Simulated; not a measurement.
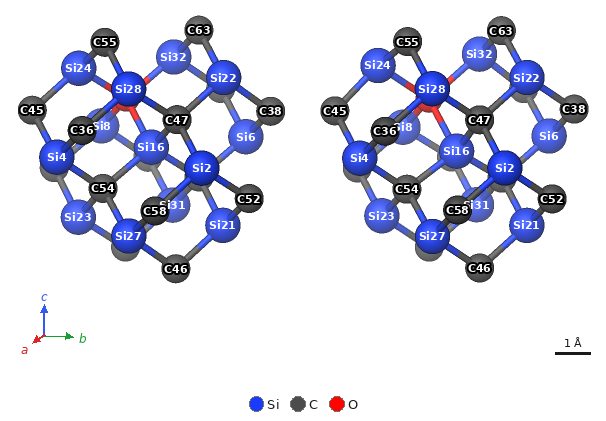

Two geometries of a defect cell of composition Si$_{32}$C$_{31}$O (cell charge −1), drawn at one scale. One is the start of a relaxation, the other its converged end. A ball-and-stick model of the atoms within 4.2 Å of the atom that moves most (axes of the cell of the calculation (origin shifted)), seen slightly off an axis.

Level of theory: DFT, PBEsol, PAW, plane waves. Settings: plane-wave cutoff 420 eV; k-point mesh 1 × 1 × 1; mesh shifted by (0.25, 0.25, 0.25); collinear spin; atoms relaxed in a fixed cell; force threshold 0.03 eV/Å; at most 80 steps.

### Which one is relaxed?

The right one is the relaxed one. Over 4 geometry steps the energy falls by 1.490 eV per cell of the calculation. The largest force component goes from 2.1 to 0.026 eV/Å. The atom that moves furthest is a Si atom (0.16 Å along [1 1 −1]). Largest moves by element: Si 0.16 Å, C 0.07 Å, O 0.06 Å. The lattice vectors keep their values. Near-neighbour distances that change, for instance: O–Si 1.922 → 2.088 Å, O–Si 1.892 → 2.051 Å, O–Si 1.861 → 2.000 Å, C–Si 1.826 → 1.878 Å. Bond angles that change, for instance: C–Si–O 109.4° → 104.5°, C–Si–C 109.3° → 113.8°, C–Si–O 108.3° → 104.0°. The run took 48 s on 7 threads of Arm Neoverse-V2, peak memory 1.8 GiB.

Limits of the set-up: the cell is charged, on a uniform background, and energies carry no finite-size correction.
